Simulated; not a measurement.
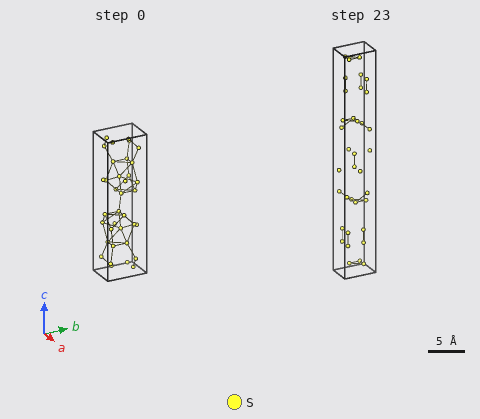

The structure of a crystal of S (built on the alpha-boron_166 type) (coarse preliminary run) before (left) and after (right) a relaxation, at one scale.

A ball-and-stick model of the conventional cell (3 times the calculation's cell), seen slightly off an axis. Lengths and directions refer to the drawn axes.

Case: alpha-boron type (R-3m, No. 166).

All numbers below come from an electronic-structure code, DFT PBE, scalar-relativistic, plane waves, PAW. Set-up: plane-wave cutoff 420 eV; k-point mesh 3 × 3 × 3; occupations gaussian; smearing width 0.1 eV; no spin polarisation; cell and atoms relaxed; force threshold 0.04 eV/Å; at most 70 steps.

Question: Describe what moved and what it gained.

Answer: After 21 accepted moves (23 points after the start) the energy has fallen by 1080 meV per atom. The largest force component goes from 1.2 to 0.008 eV/Å. Pressure: −6.88 GPa at the start and 0.07 GPa at the end. The SCF was repeated twice at an unchanged geometry on a basis and grid sized afresh for the cell, which shifted the energy by 14.1 meV per atom at most. The largest moves relative to the cell, 1.04 Å, are those of S atoms. Cell: a = b 7.825 → 6.209 Å (−20.6 %), c 20.017 → 32.083 Å (+60.3 %). Volume +0.9 %. Some distances before and after: S–S 2.864 → 5.293 Å, S–S 2.875 → 4.131 Å, S–S 3.204 → 2.117 Å, S–S 2.659 → 1.895 Å. New bonds form: S–S (3.20 → 2.12 Å). The space group stays R-3m (No. 166). The run took roughly 3 core-minutes on a shared host.
